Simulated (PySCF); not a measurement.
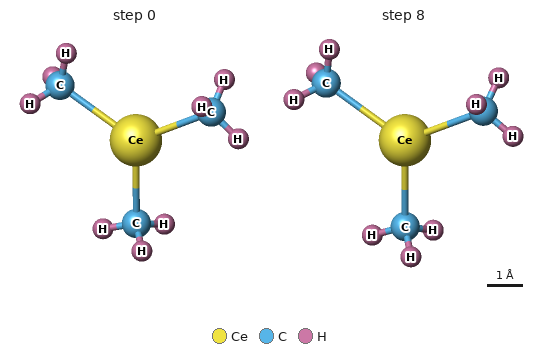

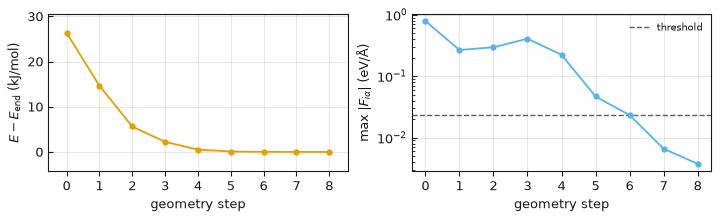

First and last geometry of a relaxation of C3H9Ce (charge −1), with the history of the run. Style: ball-and-stick. Shown at a tilt.

The calculation used PySCF 2.14.0, RKS PBE0, Ce lcecp-0-SVP with ECP48, C def2-SVP, H def2-SVP; non-relativistic Hamiltonian with scalar-relativistic core potentials; density fitting.

The input:
```
mol = gto.M(atom='''
Ce     0.00000    -0.00000     0.00000
C      2.68616    -0.00000     0.00000
H      3.04942     0.51382    -0.89000
H      3.04942     0.51382     0.89000
H      3.04940    -1.02769     0.00000
C     -1.34308     2.32628     0.00000
H     -1.96969     2.38397    -0.89000
H     -1.96969     2.38397     0.89000
H     -0.63469     3.15470     0.00000
C     -1.34308    -2.32628     0.00000
H     -1.07973    -2.89779    -0.89000
H     -1.07973    -2.89779     0.89000
H     -2.41470    -2.12701     0.00000''',
    basis={'Ce': 'lcecp-0-SVP', 'C': 'def2-SVP', 'H': 'def2-SVP'},
    ecp={'Ce': 'lcecp-0-SVP'},
    charge=-1, spin=0)
mf = dft.RKS(mol, xc='PBE0')
mf.grids.atom_grid = (50, 194)  # f atoms: at least (60, 302), unpruned
mf = mf.density_fit()  # Ce AutoAux, C def2-universal-JKFIT, H def2-universal-JKFIT
mf.conv_tol = 1e-08; mf.max_cycle = 55
mf.kernel(dm0)
# quasi-Newton relaxation in Cartesian coordinates to a largest gradient under 0.00045 Eh/bohr, steps kept in the point group
```

Run as
```bash
OMP_NUM_THREADS=2 python run.py
```

Q: Read the history and describe the run.

A: It converged. The largest moves after the best rigid fit, 0.20 Å, are those of H5, H9 and H13. By element the largest moves are H 0.20 Å, C 0.10 Å. Ce stays in place. Among the contacts that change: Ce1–C10 2.686 → 2.788 Å, C10–H11 1.090 → 1.115 Å. Among the angles between lasting bonds that change: H11–C10–H12 109.5° → 104.0°, Ce1–C10–H13 109.5° → 114.8°, H11–C10–H13 109.5° → 104.6°. Over 8 geometry steps the energy falls by 26.4 kJ/mol. Largest force component: 0.79 eV/Å at the start, 0.0037 eV/Å at the end. Cost: 50 s on 2 threads of Intel(R) Xeon(R) Platinum 8488C (Sapphire Rapids), on a shared host, peak memory 1.6 GiB.

Limits of the set-up: the basis has no diffuse functions, which an anion needs.
